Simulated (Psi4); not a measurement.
**Run report: AlBH2OF2, energy and gradient calculation**

The run: energy and gradient calculation of AlBH2OF2. Method and program: r2SCAN/cc-pVDZ, RKS (Psi4 1.11).

The geometry comes from this level: PBE0-D4/def2-TZVP.

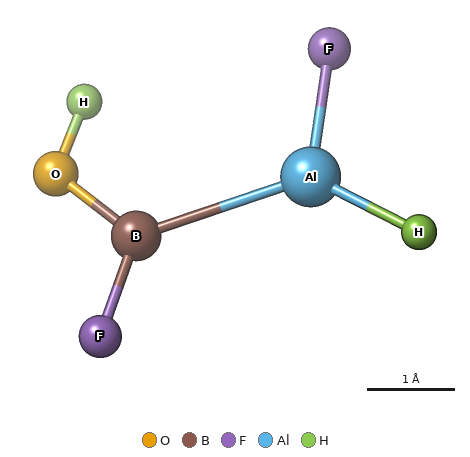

**Figure 1.** The structure as given in the input (ball-and-stick view, seen at a tilt). Sticks mark near contacts.

Key numbers

```tsv
quantity	value
outcome	converged
total energy	−543.400519 hartree
basis functions	84
largest force	1.284 eV/Å
HOMO	−6.74 eV
LUMO	−2.55 eV
dipole moment	0.57 D
hardware	1 thread of Intel Xeon (Granite Rapids), 176 GiB of memory available, shared host
wall time	9.3 s
peak memory	0.98 GiB
```

The input (albf2h2o.py)
```python
import psi4

psi4.set_memory(1600000000)
psi4.set_num_threads(1)
psi4.core.set_output_file('run.log', False)

m = psi4.geometry("""
0 1
O      0.462300    -0.166500     1.769000
B      0.511800    -0.675600     0.519100
F      1.170800    -1.824800     0.394500
Al    -0.411500     0.301600    -1.162100
F     -1.152700     1.713100    -0.697800
H     -0.019900     0.662300     1.825000
H     -0.499600    -0.078200    -2.693300
symmetry c1
""")

psi4.set_options({
    'basis': 'cc-pVDZ',
    'scf_type': 'df',
})

result = psi4.gradient("r2scan", molecule=m)
print('gradient / Eh bohr^-1')
print(result.np.round(6))
```

Launched with:
```bash
python albf2h2o.py
```

Log
```
gradient() will perform analytic gradient computation.

   => Loading Basis Set <=

    Name: CC-PVDZ
    Role: ORBITAL
    Keyword: BASIS

         ---------------------------------------------------------
                                   SCF
                              RKS Reference
                        1 Threads,   1525 MiB Core
         ---------------------------------------------------------

  ==> Geometry <==

    Molecular point group: c1
    Full point group: C1

    Geometry (in Angstrom), charge = 0, multiplicity = 1:

       Center              X                  Y                   Z               Mass
    ------------   -----------------  -----------------  -----------------  -----------------
         O            0.443720770579    -0.129298665906     1.811369120630    15.994914619570
         B            0.493220770579    -0.638398665906     0.561469120630    11.009305360000
         F            1.152220770579    -1.787598665906     0.436869120630    18.998403162730
         AL          -0.430079229421     0.338801334094    -1.119730879370    26.981538530000
         F           -1.171279229421     1.750301334094    -0.655430879370    18.998403162730
         H           -0.038479229421     0.699501334094     1.867369120630     1.007825032230
         H           -0.518179229421    -0.040998665906    -2.650930879370     1.007825032230

  Running in c1 symmetry.

  Rotational constants: A =      0.24644  B =      0.07223  C =      0.05586 [cm^-1]
  Rotational constants: A =   7388.22733  B =   2165.32515  C =   1674.55284 [MHz]
  Nuclear repulsion =  190.104529715395870

  Charge       = 0
  Multiplicity = 1
  Electrons    = 46
  Nalpha       = 23
  Nbeta        = 23

  ==> Algorithm <==

  SCF Algorithm Type is DF.
  DIIS enabled.
  MOM disabled.
  Fractional occupation disabled.
  Guess Type is SAD.
  Energy threshold   = 1.00e-08
  Density threshold  = 1.00e-08
  Integral threshold = 1.00e-12

  ==> Primary Basis <==

  Basis Set: CC-PVDZ
    Blend: CC-PVDZ
    Number of shells: 38
    Number of basis functions: 84
    Number of Cartesian functions: 89
    Spherical Harmonics?: true
    Max angular momentum: 2

  ==> DFT Potential <==

   => LibXC <=

    Version 7.1.2

   => Composite Functional: R2SCAN <=

    r2SCAN Meta-GGA XC Functional  (0.1021/acs.jpclett.0c02405)

    Deriv               =              1
    GGA                 =           TRUE
    Meta                =           TRUE

    Exchange Hybrid     =          FALSE
    MP2 Hybrid          =          FALSE

   => Exchange Functionals <=

    1.0000   XC_MGGA_X_R2SCAN

   => Correlation Functionals <=

    1.0000   XC_MGGA_C_R2SCAN

   => LibXC Density Thresholds  <==

    XC_MGGA_C_R2SCAN:  1.00E-15
    XC_MGGA_X_R2SCAN:  1.00E-11

   => Molecular Quadrature <=

    Radial Scheme          =       TREUTLER
    Pruning Scheme         =           NONE
    Nuclear Scheme         =       TREUTLER

    Blocking Scheme        =         OCTREE
    BS radius alpha        =              1
    Pruning alpha          =              1
    Radial Points          =             75
    Spherical Points       =            302
    Total Points           =         152220
    Total Blocks           =           1216
    Max Points             =            256
    Max Functions          =             84
    Weights Tolerance      =       1.00E-15

   => Loading Basis Set <=

    Name: (CC-PVDZ AUX)
    Role: JKFIT
    Keyword: DF_BASIS_SCF

  ==> Integral Setup <==

  DFHelper Memory: AOs need 0.025 GiB; user supplied 0.417 GiB.
  SCF_SUBTYPE=INCORE selected. In-core MEM_DF algorithm will be used.
  Using in-core AOs.

  ==> MemDFJK: Density-Fitted J/K Matrices <==

    J tasked:                   Yes
    K tasked:                    No
    wK tasked:                   No
    Memory [MiB]:               427
    Algorithm:                 Core
    Schwarz Cutoff:           1E-12
    Mask sparsity (%):       3.8832
    Fitting Condition:        1E-10

   => Auxiliary Basis Set <=

  Basis Set: (CC-PVDZ AUX)
    Blend: CC-PVDZ-JKFIT
    Number of shells: 150
    Number of basis functions: 438
    Number of Cartesian functions: 504
    Spherical Harmonics?: true
    Max angular momentum: 3

  Cached 100.0% of DFT collocation blocks in 0.701 [GiB].

  Minimum eigenvalue in the overlap matrix is 1.0741418881E-02.
  Reciprocal condition number of the overlap matrix is 2.4891568273E-03.
    Using symmetric orthogonalization.

  ==> Pre-Iterations <==

  SCF Guess: Superposition of Atomic Densities via on-the-fly atomic UHF (no occupation information).

   -------------------------
    Irrep   Nso     Nmo
   -------------------------
     A         84      84
   -------------------------
    Total      84      84
   -------------------------

  ==> Iterations <==

                           Total Energy        Delta E     RMS |[F,P]|

   @DF-RKS iter SAD:  -542.61290912141862   -5.42613e+02   0.00000e+00
   @DF-RKS iter   1:  -543.17917304466971   -5.66264e-01   9.23985e-03 ADIIS/DIIS
   @DF-RKS iter   2:  -542.53992655674767    6.39246e-01   1.76170e-02 ADIIS/DIIS
   @DF-RKS iter   3:  -543.38238391255231   -8.42457e-01   2.27810e-03 ADIIS/DIIS
   @DF-RKS iter   4:  -543.39753554368235   -1.51516e-02   1.08765e-03 ADIIS/DIIS
   @DF-RKS iter   5:  -543.40017882958409   -2.64329e-03   3.45655e-04 ADIIS/DIIS
   @DF-RKS iter   6:  -543.40049529413625   -3.16465e-04   7.65263e-05 DIIS
   @DF-RKS iter   7:  -543.40051685870037   -2.15646e-05   2.72253e-05 DIIS
   @DF-RKS iter   8:  -543.40051845476125   -1.59606e-06   7.71547e-06 DIIS
   @DF-RKS iter   9:  -543.40051863441829   -1.79657e-07   7.46779e-07 DIIS
   @DF-RKS iter  10:  -543.40051863736960   -2.95131e-09   1.58346e-07 DIIS
   @DF-RKS iter  11:  -543.40051863748567   -1.16074e-10   1.40752e-08 DIIS
   @DF-RKS iter  12:  -543.40051863748624   -5.68434e-13   1.87368e-09 DIIS
  Energy and wave function converged.

  ==> Post-Iterations <==

   Electrons on quadrature grid:
      Ntotal   =   46.0000132255 ; deviation = 1.323e-05

    Orbital Energies [Eh]
    ---------------------

    Doubly Occupied:

       1A    -55.797655     2A    -24.504651     3A    -24.468491
       4A    -19.003359     5A     -6.707219     6A     -4.093584
       7A     -2.636602     8A     -2.630864     9A     -2.626350
      10A     -1.170785    11A     -1.105424    12A     -1.013323
      13A     -0.555649    14A     -0.480204    15A     -0.434787
      16A     -0.417133    17A     -0.403372    18A     -0.377892
      19A     -0.363519    20A     -0.360045    21A     -0.332925
      22A     -0.328503    23A     -0.247820

    Virtual:

      24A     -0.093670    25A      0.001666    26A      0.024624
      27A      0.025122    28A      0.058694    29A      0.132787
      30A      0.164759    31A      0.180571    32A      0.222669
      33A      0.251551    34A      0.268674    35A      0.307274
      36A      0.315681    37A      0.329898    38A      0.339538
      39A      0.343307    40A      0.387008    41A      0.471092
      42A      0.502022    43A      0.578143    44A      0.601439
      45A      0.623493    46A      0.778868    47A      0.814304
      48A      0.834106    49A      0.950640    50A      0.976406
      51A      0.978572    52A      1.061443    53A      1.174542
      54A      1.208226    55A      1.273728    56A      1.284855
      57A      1.311956    58A      1.345176    59A      1.354909
      60A      1.394025    61A      1.437606    62A      1.505867
      63A      1.568082    64A      1.665915    65A      1.872070
      66A      1.888140    67A      2.159059    68A      2.266273
      69A      2.323128    70A      2.790856    71A      2.915464
      72A      2.984949    73A      3.211334    74A      3.570316
      75A      3.575601    76A      3.586821    77A      3.588551
      78A      3.603545    79A      3.639663    80A      3.679027
      81A      3.686823    82A      3.737722    83A      3.922663
      84A      4.079611

    Final Occupation by Irrep:
              A
    DOCC [    23 ]
    NA   [    23 ]
    NB   [    23 ]

  @DF-RKS Final Energy:  -543.40051863748624

   => Energetics <=

    Nuclear Repulsion Energy =            190.1045297153958700
    One-Electron Energy =               -1132.7925386628717206
    Two-Electron Energy =                 452.2574307247263050
    DFT Exchange-Correlation Energy =     -52.9699404147366835
    Empirical Dispersion Energy =           0.0000000000000000
    VV10 Nonlocal Energy =                  0.0000000000000000
    Total Energy =                       -543.4005186374862433

Computation Completed

Properties will be evaluated at   0.000000,   0.000000,   0.000000 [a0]

Properties computed using the SCF density matrix

 Multipole Moments:

 ------------------------------------------------------------------------------------
     Multipole            Electronic (a.u.)      Nuclear  (a.u.)        Total (a.u.)
 ------------------------------------------------------------------------------------

 L = 1.  Multiply by 2.5417464519 to convert [e a0] to [Debye]
 Dipole X            :          0.4574467           -0.5732381           -0.1157914
 Dipole Y            :         -0.7527564            0.9464908            0.1937344
 Dipole Z            :          0.0244815           -0.0166682            0.0078132
 Magnitude           :                                                    0.2258356

 ------------------------------------------------------------------------------------

	total time  =          7 seconds =       0.12 minutes

         ------------------------------------------------------------
                                   SCF GRAD
         ------------------------------------------------------------

  ==> Geometry <==

    Molecular point group: c1
    Full point group: C1

    Geometry (in Angstrom), charge = 0, multiplicity = 1:

       Center              X                  Y                   Z               Mass
    ------------   -----------------  -----------------  -----------------  -----------------
         O            0.443720770579    -0.129298665906     1.811369120630    15.994914619570
         B            0.493220770579    -0.638398665906     0.561469120630    11.009305360000
         F            1.152220770579    -1.787598665906     0.436869120630    18.998403162730
         AL          -0.430079229421     0.338801334094    -1.119730879370    26.981538530000
         F           -1.171279229421     1.750301334094    -0.655430879370    18.998403162730
         H           -0.038479229421     0.699501334094     1.867369120630     1.007825032230
         H           -0.518179229421    -0.040998665906    -2.650930879370     1.007825032230

  Nuclear repulsion =  190.104529715395870

  ==> Basis Set <==

  Basis Set: CC-PVDZ
    Blend: CC-PVDZ
    Number of shells: 38
    Number of basis functions: 84
    Number of Cartesian functions: 89
    Spherical Harmonics?: true
    Max angular momentum: 2

  ==> DFJKGrad: Density-Fitted SCF Gradients <==

    Gradient:                    1
    J tasked:                  Yes
    K tasked:                   No
    wK tasked:                  No
    Integrals threads:           1
    Memory [MiB]:             1144
    Schwarz Cutoff:          1E-12
    Fitting Condition:       1E-10

   => Auxiliary Basis Set <=

  Basis Set: (CC-PVDZ AUX)
    Blend: CC-PVDZ-JKFIT
    Number of shells: 150
    Number of basis functions: 438
    Number of Cartesian functions: 504
    Spherical Harmonics?: true
    Max angular momentum: 3

  ==> DFT Potential <==

   => LibXC <=

    Version 7.1.2

   => Composite Functional: R2SCAN <=

    r2SCAN Meta-GGA XC Functional  (0.1021/acs.jpclett.0c02405)

    Deriv               =              1
    GGA                 =           TRUE
    Meta                =           TRUE

    Exchange Hybrid     =          FALSE
    MP2 Hybrid          =          FALSE

   => Exchange Functionals <=

    1.0000   XC_MGGA_X_R2SCAN

   => Correlation Functionals <=

    1.0000   XC_MGGA_C_R2SCAN

   => LibXC Density Thresholds  <==

    XC_MGGA_C_R2SCAN:  1.00E-15
    XC_MGGA_X_R2SCAN:  1.00E-11

   => Molecular Quadrature <=

    Radial Scheme          =       TREUTLER
    Pruning Scheme         =           NONE
    Nuclear Scheme         =       TREUTLER

    Blocking Scheme        =         OCTREE
    BS radius alpha        =              1
    Pruning alpha          =              1
    Radial Points          =             75
    Spherical Points       =            302
    Total Points           =         152220
    Total Blocks           =           1216
    Max Points             =            256
    Max Functions          =             84
    Weights Tolerance      =       1.00E-15

  -Total Gradient:
     Atom            X                  Y                   Z
    ------   -----------------  -----------------  -----------------
       1       -0.003821834526     0.003875699536    -0.007440936495
       2        0.008097789861    -0.011271568950     0.006678655646
       3       -0.007577919640     0.012956969765     0.000715109846
       4       -0.011881491396     0.020966385471     0.002793128500
       5        0.011156397100    -0.021211093640    -0.006991569778
       6        0.003908671668    -0.006067196714     0.001519044766
       7        0.000355024716     0.000373021968     0.002790720947

	total time  =          1 seconds =       0.02 minutes
```

Standard output
```
gradient / Eh bohr^-1
[[-0.003822  0.003876 -0.007441]
 [ 0.008098 -0.011272  0.006679]
 [-0.007578  0.012957  0.000715]
 [-0.011881  0.020966  0.002793]
 [ 0.011156 -0.021211 -0.006992]
 [ 0.003909 -0.006067  0.001519]
 [ 0.000355  0.000373  0.002791]]
```

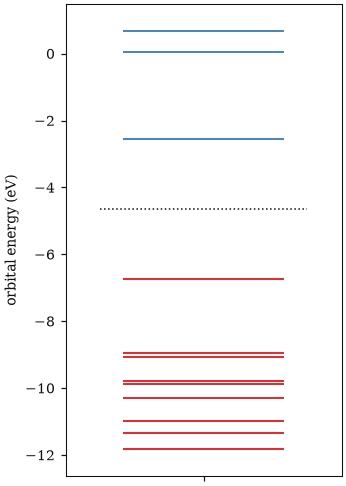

**Figure 2.** Orbital energies near the frontier; the dotted line parts filled from empty levels, and levels within 0.02 eV of each other stand side by side. Highest filled −6.74 eV, lowest empty −2.55 eV, 4.19 eV apart.
